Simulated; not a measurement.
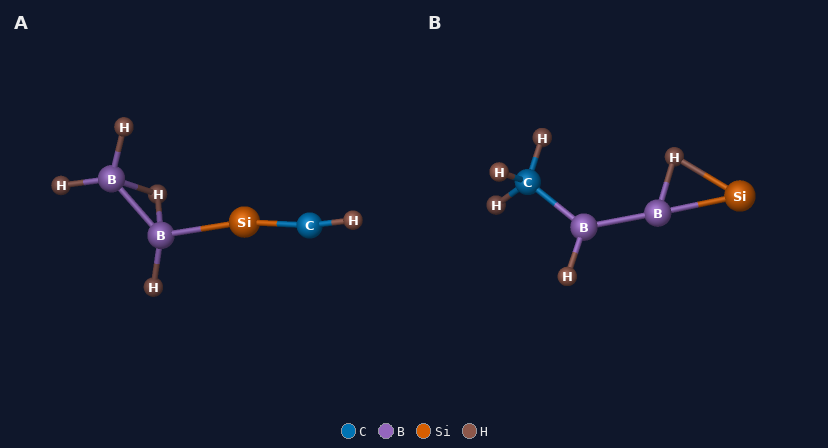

2 stationary structures of one formula. Charge −1, singlet. Geometries: PBE0-D4/def2-TZVPD. Electronic energies: B3LYP-D4/def2-TZVPPD, without zero-point energy. No frequency run is at hand to confirm each as a minimum. Each is one conformer, not always the lowest.

**Which is lowest in energy, and by how much?**

B is lowest; A lies 120.8 kJ/mol above it.

Run times: of two timed runs behind this (B3LYP-D4/def2-TZVPPD), the shorter took 3.2 s of wall time and the longer 4.2 s, on 2 threads of Intel Xeon Platinum 8488C. Shared hosts; development build.
